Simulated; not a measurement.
# Hg2Ge (model cell, started as cuprite): phonon inputs changed, part 2 of 2

Aim: a phonon run on Hg2Ge (model cell, started as cuprite) at the usual settings, then tests of other inputs against it.

DFT PBEsol, scalar-relativistic, plane waves, PAW.

So far. Step 2 (The dispersion): Symmetry leaves 1 wavevectors to solve. The lowest mode among them, the acoustic zeros apart, lies at Γ and is real, 15.2 cm⁻¹.

The structure was built from a prototype and need not be the compound's stable phase.

In doubt: the program warns that the response may not be converged on this k-mesh (step 3), which bears on the force constants and all frequencies.

**3. Test: Gaussian smearing 0.01 eV**

The change under test: Gaussian smearing 0.01 eV. Smearing changes how the states near the Fermi level or the gap screen a displacement. Against the base run the input also has no Raman tensors.

File input.yaml:

```yaml
crystal:
  lattice:
    - [5.7986974218, 0.0, 0.0]
    - [0.0, 5.7986974218, 0.0]
    - [0.0, 0.0, 5.7986974218]
  atoms:
    - { symbol: Ge, position: [0.0, 0.0, 0.0] }
    - { symbol: Ge, position: [0.5, 0.5, 0.5] }
    - { symbol: Hg, position: [0.25, 0.25, 0.25] }
    - { symbol: Hg, position: [0.75, 0.75, 0.25] }
    - { symbol: Hg, position: [0.75, 0.25, 0.75] }
    - { symbol: Hg, position: [0.25, 0.75, 0.75] }
kpoints:
  mp_grid: { grid: [4, 4, 4] }
hamiltonian:
  xc: pbesol
scf:
  occupations: { method: gaussian, width: 0.01 }
output:
  eigenvalues: true
phonons:
  method: dfpt
  dielectric: true
  rigid_motions: translations
  qmesh: [1, 1, 1]
  temperatures: { t_max: 1000, t_step: 50 }
  qpath:
    path:
      - [[0.0, 0.0, 0.0], [0.0, 0.5, 0.0], [0.5, 0.5, 0.0], [0.0, 0.0, 0.0], [0.5, 0.5, 0.5], [0.0, 0.5, 0.0]]
      - [[0.5, 0.5, 0.5], [0.5, 0.5, 0.0]]
    npoints: 10
```

Launch:

```sh
$ dft run input.yaml --threads 8 --pin off --max-ram 14336MiB --backend cpu --events-out ev --progress --plain --runs-dir out
```

Numbers of over 12 decimals in the logs are rounded to 6 here.

The log of the run:

```text
[...]
Crystal: 6 atoms, lattice volume = 194.981 Å³
Basis set: ecut = 420 eV, 3791 PW (Γ), exchange–correlation on 80×80×80 points (8 copies of the dense FFT grid, shifted against one another)
Bands: 65, of which v1, the nominal top of the filled ones, is band 54 counted from 1 (53 counted from 0)
Symmetry: 48 space group operations
k-points: 24 of 64 (irreducible under 2 space group operations, time reversal used)
[...]
SCF iter   1: F=—  HF=-63177.842183 eV  |F-HF|=—  |Δ(HF+E_count)|=         —  Δρ=2.48e-3  dr2=2.63e-2  ethr=1.77e-3  ⟨swp⟩=6.0  Hψ=5826  notcnv=0
[...]
SCF iter  10: F=-63177.839053 eV  HF=-63177.839053 eV  |F-HF|=2.91e-11  |Δ(HF+E_count)|=  1.82e-10  Δρ=3.82e-8  dr2=4.05e-12  ethr=1.00e-12  ⟨swp⟩=11.4  Hψ=7630  notcnv=0
SCF 1 converged in 10 iterations: F = -63177.839053 eV  dr2 = 4.05e-12
[...]
Bands: 55, of which v1, the nominal top of the filled ones, is band 54 counted from 1 (53 counted from 0)
k-points: 20 of 512
[...]
Eigensolver: Dense (20 Hₖ)
SCF iter   1: F=—  HF=-63177.485604 eV  |F-HF|=—  |Δ(HF+E_count)|=         —  Δρ=4.10e-4  dr2=2.39e-4  ethr=1.00e-1
[...]
SCF iter   6: F=-63177.485583 eV  HF=-63177.485583 eV  |F-HF|=6.26e-9  |Δ(HF+E_count)|=   2.29e-7  Δρ=1.30e-6  dr2=3.32e-9  ethr=1.58e-10
SCF 1 converged in 6 iterations: F = -63177.485583 eV  dr2 = 3.32e-9
[...]
SCF converged after 10 iterations
Free energy (F): -63177.839053 eV
[...]
Internal energy: -63177.839053 eV  (E = F + TS)
E sigma→0 (E₀):  -63177.839053 eV
Fermi energy:    7.739571 eV
[...]
--- Band table (eV; the first three rows and the last of 24) ---
  k-point 0: bands = [... 50 lower, 4.2325, 6.9988, 6.9988, 6.9988, 8.0981, 8.0981, 8.2704, 12.0665, ... 7 higher]
  k-point 1: bands = [... 50 lower, 4.2189, 5.6758, 7.0796, 7.0796, 8.4761, 9.0753, 9.7066, 11.0061, ... 7 higher]
  k-point 2: bands = [... 50 lower, 4.3118, 4.3118, 7.1495, 7.1495, 9.5235, 9.5235, 10.9393, 10.9393, ... 7 higher]
  k-point 23: bands = [... 50 lower, 3.5603, 5.6465, 5.6465, 5.6465, 10.2147, 10.5887, 10.5887, 10.5887, ... 7 higher]
[...]
ASR residual: 4.831e-5 → 0.000e0 eV/Å²; symmetrization residual: 1.337e-5 eV/Å²
  ASR residual per site (eV/Å²): 4.83e-5 4.83e-5 1.39e-5 1.39e-5 1.39e-5 1.39e-5
[...]
ε∞ (high-frequency dielectric tensor):
       14.406399     0.000000     0.000000
        0.000000    14.406399     0.000000
        0.000000     0.000000    14.406399
  ε⁰ (static dielectric tensor: ions relaxed, cell fixed):
       18.298543    -0.000000     0.000000
       -0.000000    18.298543    -0.000000
        0.000000    -0.000000    18.298543
  ε⁰ − ε∞ (ionic part):
        3.892144    -0.000000     0.000000
       -0.000000     3.892144    -0.000000
        0.000000    -0.000000     3.892144
[...]
Born effective charges Z* (e; rows j = field, columns β = displacement):
    site 0:
        -0.32384   -0.00000   -0.00000
        -0.00000   -0.32384    0.00000
         0.00000    0.00000   -0.32384
    site 1:
        -0.32384   -0.00000   -0.00000
        -0.00000   -0.32384    0.00000
         0.00000    0.00000   -0.32384
    site 2:
         0.16192    1.33510    1.33510
         1.33510    0.16192    1.33510
         1.33510    1.33510    0.16192
    site 3:
         0.16192    1.33510   -1.33510
         1.33510    0.16192   -1.33510
        -1.33510   -1.33510    0.16192
    site 4:
         0.16192   -1.33510    1.33510
        -1.33510    0.16192   -1.33510
         1.33510   -1.33510    0.16192
    site 5:
         0.16192   -1.33510   -1.33510
        -1.33510    0.16192    1.33510
        -1.33510    1.33510    0.16192
  Z* charge neutrality: 2.297e-3 e pre-enforcement
  solved inside a basis spanned on kpoints, on 8×8×8 k-points, its susceptibility summed on 10×10×10: ε∞ is read to err by 7.7e-2, Z* by 2.7e-2 e (field_mesh: kpoints solves on kpoints); Z* is corrected for what the basis lacks
  optical modes at Γ without the LO–TO term, one row a degenerate level:
      ω (cm⁻¹)  modes    IR ((D/Å)²/amu)
         15.21      3             0.0000
         56.49      3             3.3043
         62.92      2             0.0000
        142.82      1             0.0000
        183.91      3             0.0000
        240.29      3             1.8520
  optical modes at Γ + LO–TO along q̂ = [1.0000, 0.0000, 0.0000]:
      ω (cm⁻¹)  modes    IR ((D/Å)²/amu)
         15.21      3             0.0000
         56.49      2             2.2029
         62.92      2             0.0000
         63.41      1             1.0823
        142.82      1             0.0000
        183.91      3             0.0000
        240.29      2             1.2347
[...]
optical modes at Γ + LO–TO along q̂ = [0.0000, 1.0000, 0.0000]:
      ω (cm⁻¹)  modes    IR ((D/Å)²/amu)
[...]
142.82      1             0.0000
        183.91      3             0.0000
        240.29      2             1.2347
        241.28      1             0.6364
  optical modes at Γ + LO–TO along q̂ = [0.0000, 0.0000, 1.0000]:
      ω (cm⁻¹)  modes    IR ((D/Å)²/amu)
         15.21      3             0.0000
         56.49      2             2.2029
         62.92      2             0.0000
         63.41      1             1.0823
        142.82      1             0.0000
        183.91      3             0.0000
        240.29      2             1.2347
        241.28      1             0.6364
--- Phonons (arbitrary-q DFPT): 1 irreducible q on the 1×1×1 mesh ---
[...]
interpolated dispersion: 63 rows × 18 modes
[...]
```

The job ended after 49 s (8 threads of Arm Neoverse V1, shared host; peak memory 1.8 GiB; 5.9 min of CPU time).

Numbers from this step:

- sum-rule residual before enforcement: 4.83e-5 eV/Å²
- miss of the charge sum rule: 0.002297 e
- estimated error of the dielectric tensor: 0.07654
- estimated error of the Born charges: 0.02722 e
- mean high-frequency dielectric constant: 14.41
- largest Born charge (third of the trace): -0.3238 e
- mean static dielectric constant: 18.30

Frequencies (cm⁻¹) solved at each irreducible wavevector; negative means imaginary. Frequencies by wavevector, by row:

```csv
q in reciprocal lattice units,star,mode 1,mode 2,mode 3,mode 4,mode 16,mode 17,mode 18
0 0 0,1,0,0,0,15.2,240.3,240.3,240.3
```

Without the LO-TO term. Patterns of degenerate modes are one choice out of their space. The modes at Γ (shares of kinetic energy by element, %):

```csv
mode,frequency (cm⁻¹),symmetry,Ge %,Hg %
1,0.0,acoustic,15,85
2,0.0,acoustic,15,85
3,0.0,acoustic,15,85
4,15.2,T2u,0,100
5,15.2,T2u,0,100
6,15.2,T2u,0,100
7,56.5,T1u,15,85
8,56.5,T1u,15,85
9,56.5,T1u,15,85
10,62.9,Eu,0,100
11,62.9,Eu,0,100
12,142.8,A2u,0,100
13,183.9,T2g,100,0
14,183.9,T2g,100,0
15,183.9,T2g,100,0
16,240.3,T1u,70,30
17,240.3,T1u,70,30
18,240.3,T1u,70,30
```

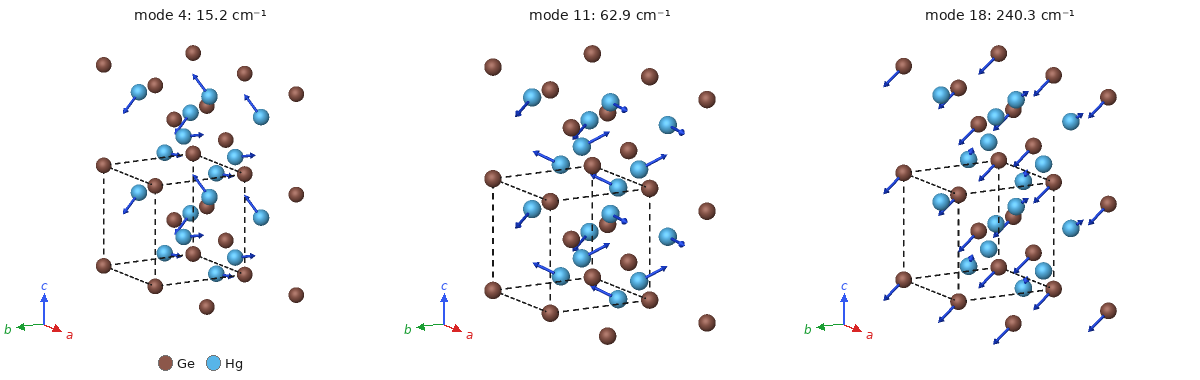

Displacement patterns of modes 4, 11 and 18 at Γ; arrows are exaggerated. 2×1×2 cells are drawn. Some periodic images of atoms are drawn too.

With Gaussian smearing 0.01 eV the modes on the same q mesh, paired by rank, move by less than 0.1 cm⁻¹. The gap is many times the width, so the smearing changes the occupations by next to nothing.

The log warns of the k mesh: “the force constants stand on the 4×4×4 k-mesh, whose period is 8.01 times the interband length at k = (0.0000, 0.0000, 0.0000), direct gap 1.099 eV, under 14: take them and everything formed from them as unconverged”.

**4. Test: looser force threshold**

The change under test: looser force threshold. Small displacements give small forces, which a loose threshold can swamp. Against the base run the input also has finite displacements, to which this key belongs, in place of linear response, in the unit cell, no Raman tensors and a cap on SCF iterations.

input.yaml, the sections that differ from step 3:

```yaml
scf:
  occupations: { method: fixed }
  max_iter: 100
phonons:
  method: fd
  dielectric: true
  rigid_motions: translations
  supercell: [1, 1, 1]
  dr2_threshold: 0.0001
  amplitude: 0.002
# crystal, kpoints, hamiltonian, output: as in step 3
```

The log of the run:

```text
Warning: phonons.dr2_threshold = 1e-4 eV is looser than this run's default, which is 1e-7 eV or tighter. The error in the forces grows as the threshold's square root, so leave the key out unless less accurate forces are enough
[...]
Crystal: 6 atoms, lattice volume = 194.981 Å³
Basis set: ecut = 420 eV, 3791 PW (Γ), exchange–correlation on 80×80×80 points (8 copies of the dense FFT grid, shifted against one another)
Bands: 65, of which v1, the nominal top of the filled ones, is band 54 counted from 1 (53 counted from 0)
Symmetry: 48 space group operations
k-points: 10 of 64
[...]
SCF iter   1: F=—  HF=-63177.842825 eV  |F-HF|=—  |Δ(HF+E_count)|=         —  Δρ=2.49e-3  dr2=2.66e-2  ethr=1.77e-3  ⟨swp⟩=5.0  Hψ=2063  notcnv=0  defer=86
[...]
SCF iter   6: F=-63177.839052 eV  HF=-63177.839052 eV  |F-HF|=3.54e-7  |Δ(HF+E_count)|=   9.00e-7  Δρ=1.69e-5  dr2=4.98e-7  ethr=1.84e-9  ⟨swp⟩=10.1  Hψ=3521  notcnv=0
SCF 1 converged in 6 iterations: F = -63177.839052 eV  dr2 = 4.98e-7
[...]
k-points: 18 of 64 (irreducible under 8 space group operations, time reversal used)
[...]
iter 1 solved again at ethr=1.38e-7 eV; its pass at ethr=3.10e-3 eV (dr2=1.49e-4 eV) is discarded
[...]
SCF iter   6: F=-63177.839053 eV  HF=-63177.839053 eV  |F-HF|=0.00e0  |Δ(HF+E_count)|=  1.46e-11  Δρ=4.60e-8  dr2=3.66e-12  ethr=1.00e-12  ⟨swp⟩=8.9  Hψ=3991  notcnv=0
SCF 2 converged in 6 iterations: F = -63177.839053 eV  dr2 = 3.66e-12
[...]
Bands: 55, of which v1, the nominal top of the filled ones, is band 54 counted from 1 (53 counted from 0)
k-points: 20 of 512
[...]
Eigensolver: Dense (20 Hₖ)
SCF iter   1: F=—  HF=-63177.489167 eV  |F-HF|=—  |Δ(HF+E_count)|=         —  Δρ=4.13e-4  dr2=2.42e-4  ethr=1.00e-1
[...]
SCF iter   6: F=-63177.489144 eV  HF=-63177.489144 eV  |F-HF|=6.42e-9  |Δ(HF+E_count)|=   2.29e-7  Δρ=1.31e-6  dr2=3.49e-9  ethr=1.60e-10
SCF 1 converged in 6 iterations: F = -63177.489144 eV  dr2 = 3.49e-9
[...]
Symmetry: 4 space group operations
k-points: 21 of 64 (time reversal used)
[...]
SCF iter   2: F=-63177.839032 eV  HF=-63177.839033 eV  |F-HF|=2.95e-9  |Δ(HF+E_count)|=   4.28e-5  Δρ=2.88e-5  dr2=8.38e-7  ethr=3.83e-9  ⟨swp⟩=5.0  Hψ=5066  notcnv=0
SCF 2 converged in 2 iterations: F = -63177.839032 eV  dr2 = 8.38e-7
Symmetry: 2 space group operations
k-points: 24 of 64 (time reversal used)
[...]
SCF iter   2: F=-63177.839042 eV  HF=-63177.839042 eV  |F-HF|=2.32e-8  |Δ(HF+E_count)|=   4.27e-5  Δρ=2.58e-5  dr2=6.94e-7  ethr=2.76e-9  ⟨swp⟩=5.0  Hψ=5544  notcnv=0
SCF 3 converged in 2 iterations: F = -63177.839042 eV  dr2 = 6.94e-7
[...]
SCF converged after 6 iterations
Free energy (F): -63177.839052 eV
[...]
Internal energy: -63177.839052 eV  (E = F + TS)
E sigma→0 (E₀):  -63177.839052 eV
Fermi energy:    7.380817 eV
[...]
--- Band table (eV; the first three rows and the last of 10) ---
  k-point 0: bands = [... 50 lower, 4.2325, 6.9987, 6.9987, 6.9987, 8.0980, 8.0980, 8.2703, 12.0665, ... 7 higher]
  k-point 1: bands = [... 50 lower, 4.2189, 5.6757, 7.0795, 7.0795, 8.4760, 9.0752, 9.7065, 11.0061, ... 7 higher]
  k-point 2: bands = [... 50 lower, 4.3117, 4.3117, 7.1494, 7.1494, 9.5234, 9.5234, 10.9393, 10.9393, ... 7 higher]
  k-point 9: bands = [... 50 lower, 3.5603, 5.6464, 5.6464, 5.6464, 10.2146, 10.5886, 10.5886, 10.5886, ... 7 higher]
--- Phonons: 2 displaced members + reference (amplitude 0.002 Å, Σ member SCF iterations 4) ---
  symmetry images taken by strict's conditions (phonons.symmetry_images: auto; settled by no image being taken that strict refuses)
  ASR residual: 1.853e-1 → 0.000e0 eV/Å²; symmetrization residual: 4.510e-3 eV/Å²
  largest component of a force at the reference: 1.4e-28 eV/Å
  ASR residual per site (eV/Å²): 1.85e-1 1.85e-1 1.59e-1 1.59e-1 1.59e-1 1.59e-1
[...]
Unit cell's response to a homogeneous field: 3 representative field directions (Σ response iterations 12)
  ε∞ (high-frequency dielectric tensor):
       14.405697     0.000000     0.000000
        0.000000    14.405697     0.000000
        0.000000     0.000000    14.405697
  ε⁰ (static dielectric tensor: ions relaxed, cell fixed):
       18.300883     0.000000     0.000000
        0.000000    18.300883    -0.000000
        0.000000    -0.000000    18.300883
  ε⁰ − ε∞ (ionic part):
        3.895186     0.000000     0.000000
        0.000000     3.895186    -0.000000
        0.000000    -0.000000     3.895186
[...]
that mode's ω² lies WITHIN that bound: the repairs may have decided a large share of ε⁰
  Born effective charges Z* (e; rows j = field, columns β = displacement):
    site 0:
        -0.32357    0.00000    0.00000
         0.00000   -0.32357    0.00000
        -0.00000   -0.00000   -0.32357
    site 1:
        -0.32357    0.00000    0.00000
         0.00000   -0.32357    0.00000
        -0.00000   -0.00000   -0.32357
    site 2:
         0.16179    1.33516    1.33516
         1.33516    0.16179    1.33516
         1.33516    1.33516    0.16179
    site 3:
         0.16179    1.33516   -1.33516
         1.33516    0.16179   -1.33516
        -1.33516   -1.33516    0.16179
    site 4:
         0.16179   -1.33516    1.33516
        -1.33516    0.16179   -1.33516
         1.33516   -1.33516    0.16179
    site 5:
         0.16179   -1.33516   -1.33516
        -1.33516    0.16179    1.33516
        -1.33516    1.33516    0.16179
  Z* charge neutrality: 2.317e-3 e pre-enforcement
  solved inside a basis spanned on the 4×4×4 k-mesh, on 8×8×8 k-points, its susceptibility summed on 10×10×10: ε∞ is read to err by 7.7e-2, Z* by 2.7e-2 e; Z* is corrected for what the basis lacks
  optical modes at Γ without the LO–TO term, one row a degenerate level:
      ω (cm⁻¹)  modes    IR ((D/Å)²/amu)
         16.14      3             0.0000
         56.31      3             3.2856
         62.11      2             0.0000
        143.22      1             0.0000
        184.95      3             0.0000
        241.01      3             1.8708
  optical modes at Γ + LO–TO along q̂ = [1.0000, 0.0000, 0.0000]:
      ω (cm⁻¹)  modes    IR ((D/Å)²/amu)
         16.14      3             0.0000
         56.31      2             2.1904
         62.11      2             0.0000
         63.21      1             1.0761
        143.22      1             0.0000
        184.95      3             0.0000
        241.01      2             1.2472
[...]
optical modes at Γ + LO–TO along q̂ = [0.0000, 1.0000, 0.0000]:
      ω (cm⁻¹)  modes    IR ((D/Å)²/amu)
[...]
143.22      1             0.0000
        184.95      3             0.0000
        241.01      2             1.2472
        242.01      1             0.6427
  optical modes at Γ + LO–TO along q̂ = [0.0000, 0.0000, 1.0000]:
      ω (cm⁻¹)  modes    IR ((D/Å)²/amu)
         16.14      3             0.0000
         56.31      2             2.1904
         62.11      2             0.0000
         63.21      1             1.0761
        143.22      1             0.0000
        184.95      3             0.0000
        241.01      2             1.2472
        242.01      1             0.6427
[...]
```

The job ended after 39 s (8 threads; peak memory 1.5 GiB; 4.5 min of CPU time).

The run finished. A setting was moved off its sound value on purpose, so it serves as a test and not as the result.

The fault put into the input: a force threshold too loose for the displacement.

**5. Summary of results**

* highest optical mode at the zone centre (no LO-TO term), base: 240 cm⁻¹
* lowest optical zone-centre mode, base: 15.2 cm⁻¹
* highest optical mode at the zone centre (no LO-TO term), Gaussian smearing 0.01 eV: 240 cm⁻¹
* lowest optical zone-centre mode, Gaussian smearing 0.01 eV: 15.2 cm⁻¹

What this shows: Of the tests that ran, the largest move (1.0 cm⁻¹) comes with looser force threshold. With Gaussian smearing 0.01 eV the modes on the same q mesh, paired by rank, move by less than 0.1 cm⁻¹. The gap is many times the width, so the smearing changes the occupations by next to nothing. With finite displacements and looser force threshold in place of linear response, the modes at Γ move by up to 1.0 cm⁻¹, and the result is not to be trusted. With the field response the log warns that the k mesh is coarse for the force constants too, so the frequencies may not be converged. The q mesh is too sparse to interpolate, so only the solved wavevectors are given. The program warns that the interpolation holds no quadrupole term, so branches close to Γ can be off in this crystal. Spin-orbit coupling is left out, which can matter for the heavy elements here. The starting cell was built on a prototype and not taken from a measurement, so the phase need not exist. These are harmonic frequencies at zero temperature: anharmonic shifts, linewidths and thermal expansion are left out.

[Logs are printed without paths, hosts, clocks, repeated set-up lines and the standing remarks that a program may print on its own settings, such as how far it seeks lower states.]

[Hosts, paths, dates, database ids (printed as entryN), source tags and the programs' standing remarks are cut or masked in the printed files.]
